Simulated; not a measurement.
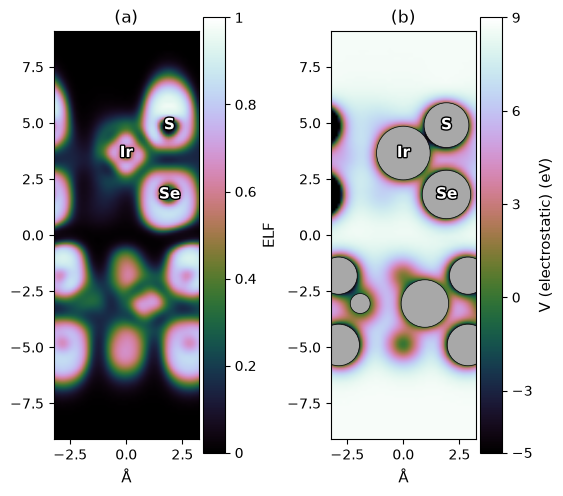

IrSeS (slab). (a) electron localisation function; (b) electrostatic potential (local pseudopotential plus Hartree) felt by an electron on the (110) plane of the calculation cell, a cut from vacuum to vacuum. Grey discs cover the atomic cores in the potential map.

Computed without spin polarisation.

Method: DFT PBE+D3(BJ), scalar-relativistic, plane waves, PAW.

In a PAW calculation such maps are meaningful between the atoms, not at the nuclei.

Input

```
crystal:
  lattice:
    - [3.3302911578, 0.0, 0.0]
    - [-1.6651455789, 2.8841167446, 0.0]
    - [0.0, 0.0, 23.679426093]
  atoms:
    - { symbol: Ir, position: [0.0, 0.0, 0.2680434699] }
    - { symbol: S, position: [0.3333333333, 0.6666666667, 0.3205192988] }
    - { symbol: Se, position: [0.3333333333, 0.6666666667, 0.1900383895] }
    - { symbol: Ir, position: [0.0, 0.3333333333, 0.5513997059] }
    - { symbol: S, position: [0.3333333333, 1.0, 0.6038755347] }
    - { symbol: Se, position: [0.3333333333, 1.0, 0.4733946255] }
basis:
  ecutwfc: 420
kpoints:
  mp_grid: { grid: [12, 12, 1] }
hamiltonian:
  xc: pbe
  dispersion: d3bj
scf:
  occupations: { method: gaussian, width: 0.1 }
output:
  forces: true
  eigenvalues: true
  write_density: true
  write_potential: true
  elf: true
  volumetric_format: npy
efield:
  axis: 3
  dipole_correction: true
  ramp_width: 0.04
```

Launched as:

```sh
dft run input.yaml --threads 1 --pin off --max-ram 3072MiB --backend cpu --events-out ev --progress --plain --runs-dir out
```

Question: What does the map show?

Answer:
- The section cuts through Ir, S and Se sites.
- Atoms just off the plane (Ir, 0.6 Å away, S, 0.6 Å away and Se, 0.6 Å away) can leave unmarked features too.
- Ir–S (2.29 Å): the ELF peaks at about 0.85 in the valence shell of S, 0.8 Å from its nucleus, and is about 0.45 at the midpoint.
- Ir–Se (2.67 Å): the ELF is about 0.45 at the midpoint and 0.30 at its lowest between the atoms.
- The features right at Ir lie inside the PAW spheres, where the map follows smoothed inner orbitals and isn't to be read closely.
- Outside the cores the potential energy rises away from the atoms and is highest in the vacuum; its zero is arbitrary.

Question: Does the calculation make it a metal, or give it a gap?

Answer: It is gapless in this calculation (a metal or semimetal).

The PBE+D3(BJ) single point behind this (6 atoms in its input) took 3 min (wall time) on one thread of Intel Xeon at 2.5 GHz (Skylake/Cascade Lake), with a peak memory of 0.8 GiB. The host was shared, so the time is rough. The program was a development build.
